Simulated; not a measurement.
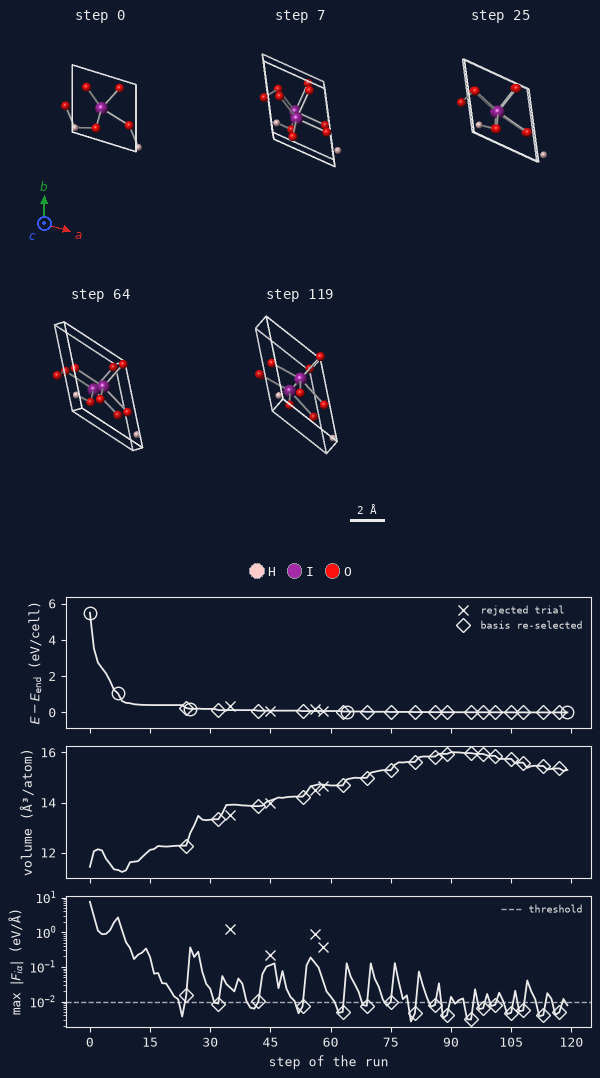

Frames of a relaxation of a crystal of HIO$_{4}$ (built on the WOF4-79 type type), marked on the history of the run. A ball-and-stick model of the cell of the calculation, reduced to other axes, seen along the c axis. Lengths and directions refer to the drawn axes.

Case: shaken.

Theory: DFT, PBEsol, plane waves, PAW.

Input file:
```yaml
crystal:
  lattice:
    - [-2.19033066, 2.2299118638, 3.3490780975]
    - [2.2629303586, -2.287928916, 3.4377855376]
    - [2.2012733153, 2.2988715713, -3.3884799671]
  atoms:
    - { symbol: H, position: [0.0178811533, -0.0393487436, 0.0355754246] }
    - { symbol: I, position: [0.500777644, 0.5395076163, 0.0262489778] }
    - { symbol: O, position: [0.6024906831, 0.776522177, 0.5099137994] }
    - { symbol: O, position: [0.0436685776, 0.6261904547, 0.7933983387] }
    - { symbol: O, position: [0.712814443, 0.2555555555, 0.1260317952] }
    - { symbol: O, position: [0.2159714254, 0.1063019344, 0.4657142699] }
kpoints:
  mp_grid: { grid: [6, 6, 6] }
hamiltonian:
  xc: pbesol
scf:
  occupations: { method: fermi_dirac, width: 0.05 }
relax:
  f_tol: 0.01
  cell: {}
  max_steps: 120
```

Launched with:
```bash
dft run input.yaml --threads 2 --pin off --max-ram 2211MiB --backend cpu --events-out ev --progress --plain --runs-dir out
```

> Describe the path.

The relaxation stopped without meeting its thresholds, so the last structure isn't shown to be converged. After 98 accepted moves (119 points after the start) the energy has fallen by 5.497 eV per cell of the calculation. Largest force component: 7.5 eV/Å at the start, 0.0079 eV/Å at the end. The pressure goes from 27.77 to −0.01 GPa. The line search rejected the trial steps at points 35, 45, 56, 58 of the run, counted from 0. The SCF was repeated 17 times at an unchanged geometry on a basis and grid sized afresh for the cell, which shifted the energy by 0.159 eV per cell of the calculation at most. O3 moves most relative to the cell: 1.27 Å roughly along [−1 −1 −1]. Largest moves by element: O 1.27 Å, H 0.68 Å, I 0.08 Å. The volume changes by +33.9 %, with a 4.464 → 4.666 Å (+4.5 %), b 4.529 → 5.413 Å (+19.5 %), c 4.581 → 5.777 Å (+26.1 %), α 118.6° → 106.6°, β 118.0° → 118.1°, γ 90.3° → 115.4°. Near-neighbour distances that change, for instance: O3–O6 2.278 → 1.440 Å, I2–O5 3.286 → 2.656 Å, H1–I2 2.871 → 2.369 Å, I2–O3 3.229 → 2.728 Å. Among the angles between lasting bonds that change: O4–I2–O5 144.3° → 100.8°, O5–I2–O6 81.7° → 96.7°, O3–I2–O5 87.1° → 99.4°. The space group stays P1 (No. 1). Energy changes below include the shifts from bases selected anew. From step 0 to 7: O3 moves most (0.65 Å), volume −1.1 %, energy −4.448 eV per cell of the calculation. From step 7 to 25: O3 moves most (0.40 Å), volume +13.0 %, energy −0.850 eV per cell of the calculation. From step 25 to 64: O3 moves most (0.70 Å), volume +16.8 %, energy −0.150 eV per cell of the calculation. From step 64 to 119: O3 moves most (0.29 Å), volume +2.5 %, energy −48.5 meV per cell of the calculation.

Limits of the set-up: without a dispersion correction the spacing of layers or molecules that only dispersion holds together is unreliable.

The PBEsol relaxation behind this (6 atoms in its input) lasted 20 min of wall time on 2 threads of Arm Neoverse V2, with a peak memory of 0.53 GiB. The host was shared, and the program was a development build.
